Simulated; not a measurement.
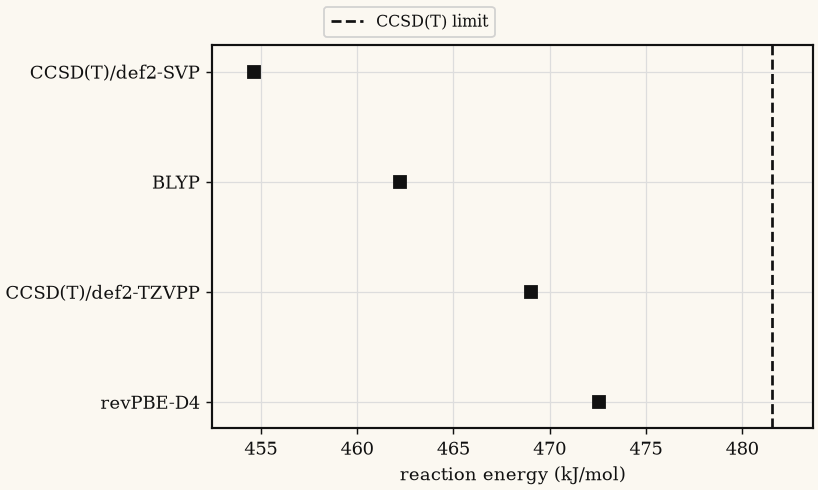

Electronic reaction energy of C₂H₇AlFN (C[NH][Al]([CH3])[F]) → CH₂ ([CH2]) [triplet] + CH₅AlFN (C[NH][AlH][F]) (SMILES in brackets) at several levels (functionals in def2-TZVPP unless a basis is named), isolated molecules at PBE0-D4 triple-zeta geometries, minima by their frequencies, no zero-point or thermal terms. The line is frozen-core CCSD(T) at the basis limit (MP2 extrapolated from triple and quadruple zeta, plus CCSD(T) less MP2 in a smaller set). No dispersion term is added to BLYP. The distance of CCSD(T)/def2-SVP and CCSD(T)/def2-TZVPP to the limit includes basis error. The limit lies 12.5 kJ/mol from CCSD(T)/def2-TZVPP, so the line itself is uncertain by a part of that.

### Which level comes closest to the line (CCSD(T) limit), and which misses most?

Closest revPBE-D4 (472.6 kJ/mol), against 481.5 kJ/mol; farthest CCSD(T)/def2-SVP (454.6 kJ/mol).

### Give the values.

| level | kJ/mol | less CCSD(T) limit |
| --- | --- | --- |
| CCSD(T)/def2-SVP | 454.6 | −26.9 |
| BLYP | 462.2 | −19.3 |
| CCSD(T)/def2-TZVPP | 469.0 | −12.5 |
| revPBE-D4 | 472.6 | −9.0 |
| CCSD(T) limit | 481.5 | 0.0 |

Note: one conformer of each flexible molecule; other spin states of the triplet species weren't compared here.
